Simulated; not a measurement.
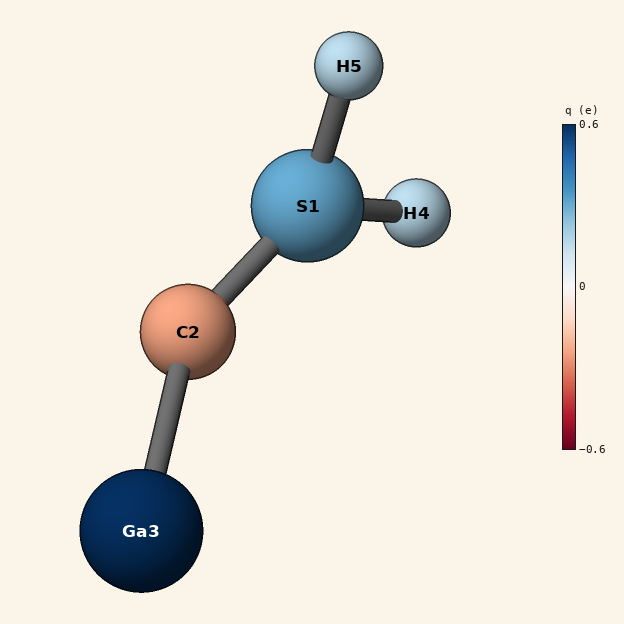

Atoms are coloured by their Mulliken charges. State: charge +1, singlet. Computed geometry: PBE-D4/def2-SVP optimisation. No frequency run is at hand to confirm it as a minimum. Properties computed with RKS PBE-D4/def2-SVP.

Which atom carries the highest charge (most positive or least negative)?

Answer. Ga3 (0.60 e).

And the lowest?

Answer. C2 (−0.24 e).

Give the Mulliken charges atom by atom.

```
atom  value (e)
  S1       0.31
  C2      −0.24
 Ga3       0.60
  H4       0.17
  H5       0.17
```

Mulliken values depend strongly on the basis set and can even reverse the polarity of a bond.

Run time: the run behind this (5 atoms in its input) took 16 s of wall time on 2 threads of Arm Neoverse V2. The host was shared, so the time is rough. The program was a development build.
